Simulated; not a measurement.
**Simulated STM of Cu(221)**

Wanted: filled- and empty-state images of Cu(221).

Method: plane-wave DFT, PBE, built-in PAW, in the first sound run; inputs show where later runs differ.

## 1. The structure

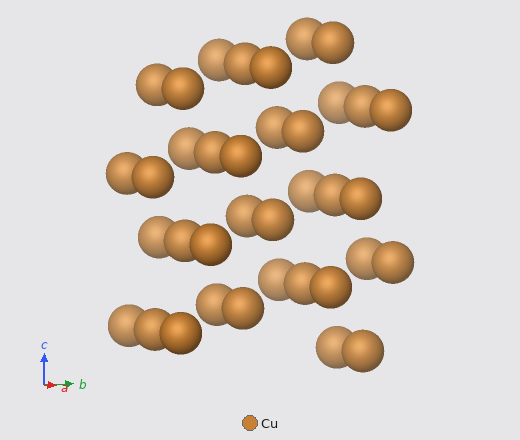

Start, viewed from the side, with the c axis up; copper orange. 2×1×1 cells are drawn. Some periodic images of atoms are drawn too.

The cell holds 15 atoms: 15 Cu. Its edges and angles: a = 2.553 Å, b = 7.658 Å, c = 25.423 Å, α = 90.0°, β = 90.0°, γ = 90.0°. Vacuum lies along c.

## 2. Relaxation

The structure is relaxed first, because levels and dipoles at a surface follow the positions of the outer atoms.

The input, input.yaml:

```yaml
crystal:
  lattice:
    - [2.55265548, 0.0, 0.0]
    - [0.0, 7.65796644, 0.0]
    - [0.0, 0.0, 25.4233333333]
  atoms:
    - { symbol: Cu, position: [0.5, 0.83333333, 0.3343385342] }
    - { symbol: Cu, position: [0.0, 0.11111111, 0.3580044578] }
    - { symbol: Cu, position: [0.5, 0.38888889, 0.3816703815] }
    - { symbol: Cu, position: [0.0, 0.66666667, 0.4053363052] }
    - { symbol: Cu, position: [0.5, 0.94444444, 0.4290022289] }
    - { symbol: Cu, position: [0.0, 0.22222222, 0.4526681526] }
    - { symbol: Cu, position: [0.5, 0.5, 0.4763340763] }
    - { symbol: Cu, position: [0.0, 0.77777778, 0.5] }
    - { symbol: Cu, position: [0.5, 0.05555556, 0.5236659237] }
    - { symbol: Cu, position: [0.0, 0.33333333, 0.5473318474] }
    - { symbol: Cu, position: [0.5, 0.61111111, 0.5709977711] }
    - { symbol: Cu, position: [0.0, 0.88888889, 0.5946636948] }
    - { symbol: Cu, position: [0.5, 0.16666667, 0.6183296185] }
    - { symbol: Cu, position: [0.0, 0.44444444, 0.6419955422] }
    - { symbol: Cu, position: [0.5, 0.72222222, 0.6656614658] }
kpoints:
  mp_grid: { grid: [11, 4, 1] }
hamiltonian:
  xc: pbe
scf:
  occupations: { method: fermi_dirac, width: 0.1 }
  convergence: { dr2_threshold: 1.0e-08 }
efield:
  axis: 3
  dipole_correction: true
  ramp_position: 0.97
  ramp_width: 0.06
relax:
  f_tol: 0.015
  max_steps: 90
  constraints: [{ sites: [0, 1, 2, 3, 4] }]
output:
  write_potential: true
  write_density: true
  volumetric_format: npy
```

Started as:

```console
$ dft run input.yaml --threads 4 --pin off --max-ram 6144MiB --backend cpu --events-out ev --progress --plain --runs-dir out
```

Numbers of over 12 decimals in the logs are rounded to 6 here.

Output:

```text
Engine: dft, aarch64-unknown-linux-gnu
Pseudopotentials: kind: paw
Pseudopotential: Cu, paw, valence charge 19, recommended cutoff 420 eV (normal), Cu.paw
Functional definition: PBE
  parameter kappa = 0.804
  parameter beta = 0.066725
  exchange = pbe_x(kappa = kappa, mu = beta*pi^2/3)
  correlation = pbe_c(beta = beta)
Crystal: 15 atoms, lattice volume = 496.979 Å³
Basis set: ecut = 420 eV, 9785 PW (Γ), exchange–correlation on 36×108×360 points (8 copies of the dense FFT grid, shifted against one another)
Bands: 171, of which v1, the nominal top of the filled ones, is band 143 counted from 1 (142 counted from 0)
Symmetry: 2 space group operations
k-points: 18 of 44 (time reversal used)
Non-local potential: Cu, projectors of the file, l = 0: 3, l = 1: 2, l = 2: 3, l = 3: 1
PAW form: soft (Blöchl's): semilocal exchange-correlation on the pseudo side does not see the compensation charge
PAW one-centre angular grid: Cu, 590 points (default); XC on 64 Gauss nodes
Initial density: superposition of atomic densities (neutral atoms: chi_scale 0, normalization atom), corrected by the library's trained network
Initial wavefunctions: pseudopotential atomic-orbital guess
Functional: x = pbe(κ = 0.804, μ = 0.219515), c = pbe(β = 0.066725)
SCF iter   1: F=—  HF=-99373.994292 eV  |F-HF|=—  |Δ(HF+E_count)|=         —  Δρ=1.52e-3  dr2=8.21e-2  ethr=1.77e-3  p=-0.000 e·Å  D=-3.09e-10 V/Å  ΔV_dip=0.00 eV  dr2_dipole=6.53e-8  V_vac-E_F(+/−)=4.47/4.47 eV  ⟨swp⟩=6.9  Hψ=12437  notcnv=0  defer=177
efield: sawtooth ramp at fractional position 0.9700 (set: `efield.ramp_position`, or a place that a band, a saddle search or an elastic batch's reference lends), width 0.0600; the density the first Hamiltonian is built on has a dipole p = -0.000 e·Å; the dipole correction subtracts the counter field D = -3.09e-10 V/Å, which shifts the + side's vacuum level by +0.00 eV against the − side's; the planar-averaged density in the ramp window peaks in size at 4.2e-5 e/Å³
preconditioner: auto → LDOS  [metal: Δε(μ)=0.068 eV  Ē_g=8.091 eV  σ=0.100 eV  W_gap=0.16  n_scr=100 (ndim 8)  ℏωp=21.4 eV  f_vac=0.599  D(μ)=4.33/eV (n_scr^D=24)  β→1.0]
SCF iter   2: F=—  HF=-99374.016492 eV  |F-HF|=—  |Δ(HF+E_count)|=   2.22e-2  Δρ=3.17e-3  dr2=3.65e-2  ethr=2.88e-5  p=0.000 e·Å  D=7.94e-7 V/Å  ΔV_dip=-0.00 eV  dr2_dipole=1.23e-7  V_vac-E_F(+/−)=4.54/4.54 eV  ⟨swp⟩=2.5  Hψ=5969  notcnv=0  defer=244
SCF iter   3: F=—  HF=-99374.009719 eV  |F-HF|=—  |Δ(HF+E_count)|=   6.77e-3  Δρ=4.88e-4  dr2=1.56e-3  ethr=1.28e-5  p=0.000 e·Å  D=5.27e-8 V/Å  ΔV_dip=-0.00 eV  dr2_dipole=3.42e-8  V_vac-E_F(+/−)=4.53/4.53 eV  ⟨swp⟩=2.0  Hψ=4224  notcnv=0  defer=244
SCF iter   4: F=—  HF=-99374.009886 eV  |F-HF|=—  |Δ(HF+E_count)|=   1.67e-4  Δρ=4.80e-4  dr2=1.11e-3  ethr=5.48e-7  p=0.000 e·Å  D=8.86e-7 V/Å  ΔV_dip=-0.00 eV  dr2_dipole=8.77e-9  V_vac-E_F(+/−)=4.52/4.52 eV  ⟨swp⟩=3.3  Hψ=5536  notcnv=0  defer=244
SCF iter   5: F=—  HF=-99374.009928 eV  |F-HF|=—  |Δ(HF+E_count)|=   4.25e-5  Δρ=3.31e-4  dr2=4.00e-4  ethr=3.89e-7  p=0.000 e·Å  D=4.34e-7 V/Å  ΔV_dip=-0.00 eV  dr2_dipole=2.46e-10  V_vac-E_F(+/−)=4.53/4.53 eV  ⟨swp⟩=2.1  Hψ=4213  notcnv=0  defer=244
SCF iter   6: F=—  HF=-99374.009893 eV  |F-HF|=—  |Δ(HF+E_count)|=   3.47e-5  Δρ=4.43e-5  dr2=9.41e-6  ethr=1.40e-7  p=0.000 e·Å  D=4.18e-7 V/Å  ΔV_dip=-0.00 eV  dr2_dipole=4.98e-13  V_vac-E_F(+/−)=4.53/4.53 eV  ⟨swp⟩=2.0  Hψ=3950  notcnv=0  defer=244
SCF iter   7: F=—  HF=-99374.010072 eV  |F-HF|=—  |Δ(HF+E_count)|=   1.78e-4  Δρ=2.75e-5  dr2=3.50e-6  ethr=3.30e-9  p=0.000 e·Å  D=2.62e-7 V/Å  ΔV_dip=-0.00 eV  dr2_dipole=1.61e-12  V_vac-E_F(+/−)=4.53/4.53 eV  ⟨swp⟩=2.0  Hψ=4485  notcnv=0  defer=243
SCF iter   8: F=—  HF=-99374.010076 eV  |F-HF|=—  |Δ(HF+E_count)|=   4.88e-6  Δρ=2.91e-5  dr2=2.92e-6  ethr=1.23e-9  p=0.000 e·Å  D=1.23e-7 V/Å  ΔV_dip=-0.00 eV  dr2_dipole=6.03e-12  V_vac-E_F(+/−)=4.53/4.53 eV  ⟨swp⟩=2.2  Hψ=5179  notcnv=0  defer=242
SCF iter   9: F=—  HF=-99374.010076 eV  |F-HF|=—  |Δ(HF+E_count)|=   5.00e-7  Δρ=8.41e-6  dr2=2.77e-7  ethr=1.03e-9  p=0.000 e·Å  D=4.82e-8 V/Å  ΔV_dip=-0.00 eV  dr2_dipole=1.69e-13  V_vac-E_F(+/−)=4.53/4.53 eV  ⟨swp⟩=2.0  Hψ=4210  notcnv=0  defer=242
SCF iter  10: F=—  HF=-99374.010076 eV  |F-HF|=—  |Δ(HF+E_count)|=   9.32e-8  Δρ=2.61e-6  dr2=2.83e-8  ethr=9.72e-11  p=0.000 e·Å  D=3.39e-8 V/Å  ΔV_dip=-0.00 eV  dr2_dipole=4.64e-13  V_vac-E_F(+/−)=4.53/4.53 eV  ⟨swp⟩=2.0  Hψ=4257  notcnv=0  defer=242
SCF iter  11: F=—  HF=-99374.010076 eV  |F-HF|=—  |Δ(HF+E_count)|=   2.41e-7  Δρ=2.49e-6  dr2=1.93e-8  ethr=3.51e-12  p=0.000 e·Å  D=8.79e-9 V/Å  ΔV_dip=-0.00 eV  dr2_dipole=2.64e-13  V_vac-E_F(+/−)=4.53/4.53 eV  ⟨swp⟩=9.3  Hψ=21170  notcnv=0
SCF iter  12: F=-99374.010076 eV  HF=-99374.010076 eV  |F-HF|=4.85e-8  |Δ(HF+E_count)|=   2.60e-8  Δρ=7.50e-7  dr2=1.93e-9  ethr=3.51e-12  p=0.000 e·Å  D=7.49e-9 V/Å  ΔV_dip=-0.00 eV  dr2_dipole=3.48e-14  V_vac-E_F(+/−)=4.53/4.53 eV  ⟨swp⟩=6.6  Hψ=19563  notcnv=0
SCF 1 converged in 12 iterations: F = -99374.010076 eV  dr2 = 1.93e-9
  greatest PAW one-centre occupation: 1.000 electrons in one spin orbital (limit 2), on the Cu atom at site 14 (counted from 0), in its partial waves of l = 0
relax step   1: F+E_penalty+E_count = -99374.01007637 eV  Δ(F+E_penalty+E_count) = +0.000e0 eV  max|allowed force component| = 3.611e-1 eV/Å  Δτ_max = 0.0000 Å  (12 SCF iters, accepted)
Initial density: handed on by an earlier stage of this run
Initial wavefunctions: those handed on with the density
iter 1 solved again at ethr=3.00e-6 eV; its pass at ethr=3.10e-3 eV (dr2=8.56e-3 eV) is discarded
SCF iter   1: F=—  HF=-99374.031517 eV  |F-HF|=—  |Δ(HF+E_count)|=         —  Δρ=1.81e-3  dr2=8.53e-3  ethr=3.00e-6  p=0.000 e·Å  D=4.13e-7 V/Å  ΔV_dip=-0.00 eV  dr2_dipole=6.57e-6  V_vac-E_F(+/−)=4.53/4.53 eV  ⟨swp⟩=2.9  Hψ=9642  notcnv=0  defer=266
efield: sawtooth ramp at fractional position 0.9700 (set: `efield.ramp_position`, or a place that a band, a saddle search or an elastic batch's reference lends), width 0.0600; the density the first Hamiltonian is built on has a dipole p = 0.000 e·Å; the dipole correction subtracts the counter field D = 4.13e-7 V/Å, which shifts the + side's vacuum level by -0.00 eV against the − side's; the planar-averaged density in the ramp window peaks in size at 4.0e-5 e/Å³
preconditioner: auto → LDOS  [metal: Δε(μ)=0.074 eV  Ē_g=8.158 eV  σ=0.100 eV  W_gap=0.18  n_scr=100 (ndim 8)  ℏωp=21.4 eV  f_vac=0.599  D(μ)=4.35/eV (n_scr^D=24)  β→1.0]
[...]
efield: sawtooth ramp at fractional position 0.9700 (set: `efield.ramp_position`, or a place that a band, a saddle search or an elastic batch's reference lends), width 0.0600; the density the first Hamiltonian is built on has a dipole p = -0.003 e·Å; the dipole correction subtracts the counter field D = -1.19e-3 V/Å, which shifts the + side's vacuum level by +0.03 eV against the − side's; the planar-averaged density in the ramp window peaks in size at 3.4e-5 e/Å³
preconditioner: auto → LDOS  [metal: Δε(μ)=0.018 eV  Ē_g=8.163 eV  σ=0.100 eV  W_gap=0.04  n_scr=100 (ndim 8)  ℏωp=21.4 eV  f_vac=0.599  D(μ)=4.36/eV (n_scr^D=24)  β→1.0]
SCF iter   2: F=—  HF=-99374.042805 eV  |F-HF|=—  |Δ(HF+E_count)|=   1.14e-3  Δρ=7.63e-4  dr2=1.99e-3  ethr=1.25e-6  p=-0.003 e·Å  D=-9.91e-4 V/Å  ΔV_dip=0.03 eV  dr2_dipole=4.76e-6  V_vac-E_F(+/−)=4.56/4.53 eV  ⟨swp⟩=2.0  Hψ=5982  notcnv=0  defer=267
SCF iter   3: F=—  HF=-99374.042886 eV  |F-HF|=—  |Δ(HF+E_count)|=   8.12e-5  Δρ=9.53e-4  dr2=2.73e-3  ethr=6.98e-7  p=-0.002 e·Å  D=-8.63e-4 V/Å  ΔV_dip=0.02 eV  dr2_dipole=1.51e-5  V_vac-E_F(+/−)=4.55/4.53 eV  ⟨swp⟩=2.2  Hψ=5310  notcnv=0  defer=267
SCF iter   4: F=—  HF=-99374.042456 eV  |F-HF|=—  |Δ(HF+E_count)|=   4.29e-4  Δρ=3.47e-4  dr2=3.65e-4  ethr=6.98e-7  p=-0.002 e·Å  D=-8.94e-4 V/Å  ΔV_dip=0.02 eV  dr2_dipole=1.21e-8  V_vac-E_F(+/−)=4.55/4.53 eV  ⟨swp⟩=2.0  Hψ=4489  notcnv=0  defer=267
SCF iter   5: F=—  HF=-99374.042396 eV  |F-HF|=—  |Δ(HF+E_count)|=   6.07e-5  Δρ=1.29e-4  dr2=4.81e-5  ethr=1.28e-7  p=-0.003 e·Å  D=-9.21e-4 V/Å  ΔV_dip=0.02 eV  dr2_dipole=9.94e-8  V_vac-E_F(+/−)=4.55/4.53 eV  ⟨swp⟩=2.0  Hψ=5158  notcnv=0  defer=267
SCF iter   6: F=—  HF=-99374.042369 eV  |F-HF|=—  |Δ(HF+E_count)|=   2.68e-5  Δρ=2.84e-5  dr2=2.36e-6  ethr=1.69e-8  p=-0.003 e·Å  D=-9.36e-4 V/Å  ΔV_dip=0.02 eV  dr2_dipole=2.76e-8  V_vac-E_F(+/−)=4.55/4.53 eV  ⟨swp⟩=2.0  Hψ=4225  notcnv=0  defer=267
SCF iter   7: F=—  HF=-99374.042497 eV  |F-HF|=—  |Δ(HF+E_count)|=   1.28e-4  Δρ=1.53e-5  dr2=7.67e-7  ethr=8.27e-10  p=-0.003 e·Å  D=-9.43e-4 V/Å  ΔV_dip=0.02 eV  dr2_dipole=1.60e-8  V_vac-E_F(+/−)=4.55/4.53 eV  ⟨swp⟩=2.8  Hψ=5751  notcnv=0  defer=267
SCF iter   8: F=—  HF=-99374.042497 eV  |F-HF|=—  |Δ(HF+E_count)|=   1.72e-7  Δρ=1.07e-5  dr2=3.79e-7  ethr=2.69e-10  p=-0.003 e·Å  D=-9.47e-4 V/Å  ΔV_dip=0.02 eV  dr2_dipole=8.61e-9  V_vac-E_F(+/−)=4.56/4.53 eV  ⟨swp⟩=2.0  Hψ=4162  notcnv=0  defer=267
SCF iter   9: F=—  HF=-99374.042497 eV  |F-HF|=—  |Δ(HF+E_count)|=   5.36e-8  Δρ=2.77e-6  dr2=2.87e-8  ethr=1.33e-10  p=-0.003 e·Å  D=-9.48e-4 V/Å  ΔV_dip=0.02 eV  dr2_dipole=9.11e-10  V_vac-E_F(+/−)=4.56/4.53 eV  ⟨swp⟩=2.0  Hψ=4446  notcnv=0  defer=267
SCF iter  10: F=-99374.042497 eV  HF=-99374.042497 eV  |F-HF|=3.30e-8  |Δ(HF+E_count)|=   2.27e-8  Δρ=7.70e-7  dr2=1.85e-9  ethr=3.51e-12  p=-0.003 e·Å  D=-9.48e-4 V/Å  ΔV_dip=0.02 eV  dr2_dipole=1.59e-11  V_vac-E_F(+/−)=4.56/4.53 eV  ⟨swp⟩=9.2  Hψ=21122  notcnv=0
SCF 4 converged in 10 iterations: F = -99374.042497 eV  dr2 = 1.85e-9
relax step   4: F+E_penalty+E_count = -99374.04249712 eV  Δ(F+E_penalty+E_count) = -1.341e-3 eV  max|allowed force component| = 2.298e-3 eV/Å  Δτ_max = 0.0220 Å  (10 SCF iters, accepted)
NSCF: frozen V_eff on 18 k-points
the band table was solved once a step of the walk had ended and its energy, with any forces and stress, was formed, with the checks that follow a solve (14858 applications of the Hamiltonian). They found nothing against the state; the energy, forces and stress were not computed again (output.eigenvalues in the input reference)
WARN: The output density's exchange-correlation potential varies sharply where the density is thin. Do not read a vacuum level from v_tot or v_xc, or from such a field of the output density. On a cell that repeats whose density bears no net charge and no dipole along the vacuum's axis use v_es (v_loc + v_h of the components); under efield.dipole_correction with no amplitude use v_es + v_field, which holds any externa [...]
SCF converged after 10 iterations
Free energy (F): -99374.042497 eV
Harris-Foulkes:  -99374.042497 eV  (|F-HF|=3.30e-8)
Internal energy: -99373.896589 eV  (E = F + TS)
E sigma→0 (E₀):  -99373.969543 eV
Entropy (-TS):   -0.145908 eV (-9.727 meV/atom)
Fermi energy:    3.088927 eV
Dipole field:    D = -0.000951 V/Å  (p = -0.002612 e·Å, saw-weighted, corrected)
Work function:   Φ+ = 4.5551 eV   Φ− = 4.5309 eV
Levels:          The Fermi level and band energies are counted from a zero that moves with the ramp; work functions are not
--- Per-component energies (eV) ---
  E_band       = -9243.353685
  E_kinetic    = 4494.631062
  E_local      = -723366.506283  (includes V_loc(G=0)·N_el)
  E_nonlocal   = 5866.655377
  E_hartree    = 356147.435426
  E_xc         = -1334.311208
  E_vxc        = -1721.014562  (∫ρ·V_xc dr)
  E_paw        = -24961.635561  (= ΣΔE_a)
  E_vpaw       = -6811.982315  (= ΣTr[D̂ρ^β])
  E_aug_tail   = 0.004099  (compensation charges beyond the density's cutoff)
  E_efield     = 0.000001  (sawtooth field / dipole correction)
  E_vefield    = 0.002864  (∫n·V_field dr)
  E_ewald      = 283779.830497
  E_smearing   = -0.145908  (= −TS)
  E_closure    = 0.000000  (closes the sum)
  Σ components = -99374.042497   (vs F -99374.042497, Δ=0.00e0)
--- Forces (eV/Å), atoms counted from 1 ---
  atom   1  Cu     0.00000000     0.09114635     0.36706349
  atom   2  Cu     0.00000000    -0.02607617    -0.03493066
  atom   3  Cu     0.00000000     0.03795656    -0.04454486
  atom   4  Cu     0.00000000    -0.12379138    -0.26795728
  atom   5  Cu     0.00000000     0.02361837    -0.01586322
  atom   6  Cu     0.00000000     0.00009604    -0.00012114
  atom   7  Cu     0.00000000    -0.00149154     0.00139620
  atom   8  Cu     0.00000000    -0.00113819    -0.00036444
  atom   9  Cu     0.00000000     0.00031046     0.00051352
  atom  10  Cu     0.00000000     0.00044574    -0.00035019
  atom  11  Cu     0.00000000     0.00229758     0.00149204
  atom  12  Cu     0.00000000    -0.00114561    -0.00078795
  atom  13  Cu     0.00000000     0.00068215    -0.00221992
  atom  14  Cu     0.00000000    -0.00098537    -0.00158765
  atom  15  Cu     0.00000000    -0.00192977    -0.00173387
  max |Σ_I F_I| component: 4.77e-6 eV/Å
--- Band table (eV; the first three rows and the last of 18) ---
  k-point 0: bands = [... 139 lower, 1.5868, 1.6573, 1.7386, 1.7598, 1.8921, 2.2051, 2.9940, 3.6567, ... 24 higher]
  k-point 1: bands = [... 139 lower, 1.6043, 1.6045, 1.7280, 1.7425, 1.9359, 2.5850, 2.7228, 3.2454, ... 24 higher]
  k-point 2: bands = [... 139 lower, 1.7179, 1.7258, 1.8679, 2.1749, 2.3617, 2.3770, 2.4933, 2.8185, ... 24 higher]
  k-point 17: bands = [... 139 lower, 3.6548, 3.7741, 3.7885, 4.1395, 4.5360, 4.6243, 5.0170, 5.1832, ... 24 higher]
--- Relaxed structure (4 steps of the walk, 4 accepted, 0 SCFs on fresh bases) ---
  F+E_penalty+E_count = -99374.04249712 eV   max|allowed force component| = 2.298e-3 eV/Å
  atoms:
    - { symbol: Cu, position: [0.5, 0.833333, 0.334339] }
    - { symbol: Cu, position: [0.0, 0.111111, 0.358004] }
    - { symbol: Cu, position: [0.5, 0.388889, 0.381670] }
    - { symbol: Cu, position: [0.0, 0.666667, 0.405336] }
    - { symbol: Cu, position: [0.5, 0.944444, 0.429002] }
    - { symbol: Cu, position: [0.0, 0.224127, 0.452726] }
    - { symbol: Cu, position: [0.5, 0.502775, 0.476964] }
    - { symbol: Cu, position: [0.0, 0.782329, 0.500617] }
    - { symbol: Cu, position: [0.5, 0.059453, 0.524406] }
    - { symbol: Cu, position: [0.0, 0.336737, 0.548466] }
    - { symbol: Cu, position: [0.5, 0.617786, 0.571158] }
    - { symbol: Cu, position: [0.0, 0.900449, 0.597234] }
    - { symbol: Cu, position: [0.5, 0.173317, 0.620532] }
    - { symbol: Cu, position: [0.0, 0.448655, 0.642774] }
    - { symbol: Cu, position: [0.5, 0.723510, 0.662999] }
```

Wall time 4.2 min (4 threads of Arm Neoverse V2, shared host); peak memory 2.3 GiB; 17 min of CPU time.

Step by step:

```csv
step,energy less that of the first step (eV),largest force component (eV/Å)
1,0.0000,0.3611
2,-0.0177,0.2302
3,-0.0311,0.0587
4,-0.0324,0.0023
```

Forces are held to the 2 operations that the run works with; a distortion that breaks them can't arise in this run.

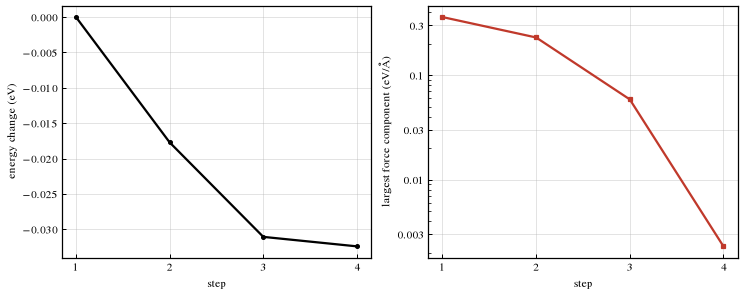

Energy and largest force along the relaxation.

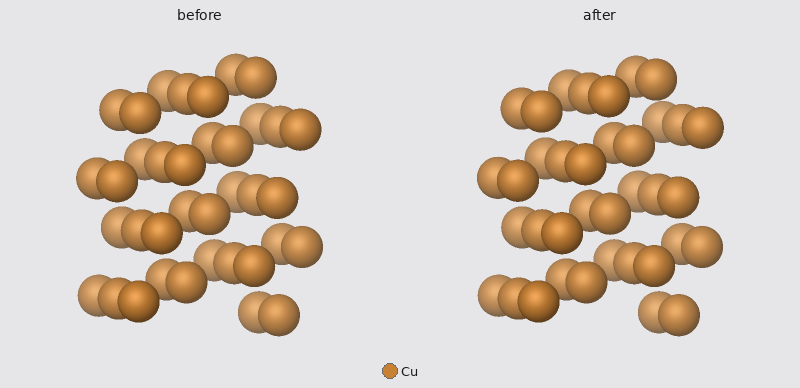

Before and after, at one scale.

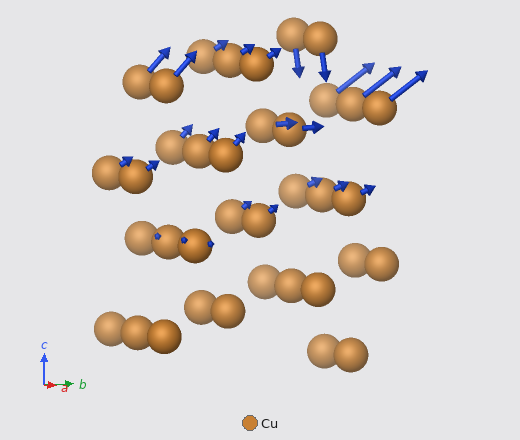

Displacements in the relaxation, exaggerated; the longest in the cell stands for 0.11 Å. 2×1×1 cells are drawn. Some periodic images of atoms are drawn too.

The atoms that moved most (Å):

```csv
atom,dx,dy,dz,length
Cu12,0.000,0.089,0.065,0.110
Cu13,0.000,0.051,0.056,0.076
Cu15,0.000,0.010,-0.068,0.068
Cu11,0.000,0.051,0.004,0.051
Cu10,0.000,0.026,0.029,0.039
Cu8,0.000,0.035,0.016,0.038
Cu14,0.000,0.032,0.020,0.038
Cu9,0.000,0.030,0.019,0.035
```

Final coordinates:

```cif
data_structure
_symmetry_space_group_name_H-M 'P 1'
_symmetry_Int_Tables_number 1
_cell_length_a 2.5527
_cell_length_b 7.6580
_cell_length_c 25.4233
_cell_angle_alpha 90.000
_cell_angle_beta 90.000
_cell_angle_gamma 90.000
_cell_volume 496.98
loop_
_atom_site_label
_atom_site_type_symbol
_atom_site_fract_x
_atom_site_fract_y
_atom_site_fract_z
_atom_site_occupancy
Cu1 Cu 0.50000 0.83333 0.33434 1
Cu2 Cu 0.00000 0.11111 0.35800 1
Cu3 Cu 0.50000 0.38889 0.38167 1
Cu4 Cu 0.00000 0.66667 0.40534 1
Cu5 Cu 0.50000 0.94444 0.42900 1
Cu6 Cu 0.00000 0.22413 0.45273 1
Cu7 Cu 0.50000 0.50278 0.47696 1
Cu8 Cu 0.00000 0.78233 0.50062 1
Cu9 Cu 0.50000 0.05945 0.52441 1
Cu10 Cu 0.00000 0.33674 0.54847 1
Cu11 Cu 0.50000 0.61779 0.57116 1
Cu12 Cu 0.00000 0.90045 0.59723 1
Cu13 Cu 0.50000 0.17332 0.62053 1
Cu14 Cu 0.00000 0.44865 0.64277 1
Cu15 Cu 0.50000 0.72351 0.66300 1
```

This step gave:

```
energy at zero smearing        : -99373.9695 eV
work function, upper face      : 4.555 eV
work function, lower face      : 4.531 eV
dipole along the normal        : -0.002612 e·Å
step between the vacuum levels : 0.02418 eV
```

The relaxation took 4 steps and lowered the energy by 0.032 eV; the largest force on the free atoms ends at 0.0023 eV/Å.

The work function of the upper face is 4.56 eV.

(Part 1 of 3 ends here.)

[Logs are printed without paths, hosts, clocks, repeated set-up lines and the standing remarks that a program may print on its own settings, such as how far it seeks lower states.]

[Hosts, paths, dates, database ids (printed as entryN), source tags and the programs' standing remarks are cut or masked in the printed files.]
